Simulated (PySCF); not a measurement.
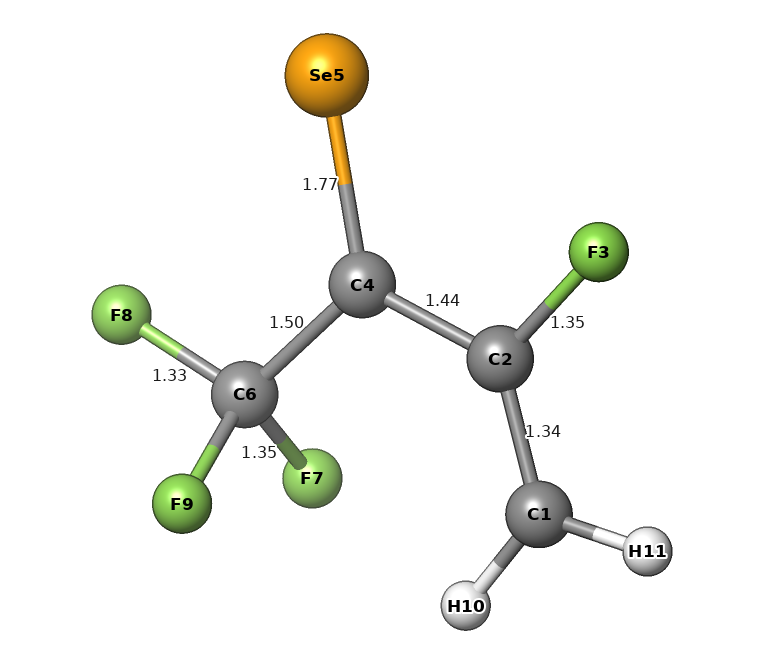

Bond lengths are marked in Å; every bond is drawn as one stick. The geometry was computed by an optimisation with GFN2-xTB. No frequency run is at hand to confirm it as a minimum.

### Which of the marked bonds are single, double, triple or aromatic?

C1–C2 double; C2–F3 single; C2–C4 single; C4–Se5 double; C4–C6 single; C6–F7 single; C6–F8 single.

### Give the structure as SMILES.

C=C(F)C(=[Se])C(F)(F)F

Run time: the run behind this (11 atoms in its input) needed 2.1 min of wall time on one thread (processor not recorded).
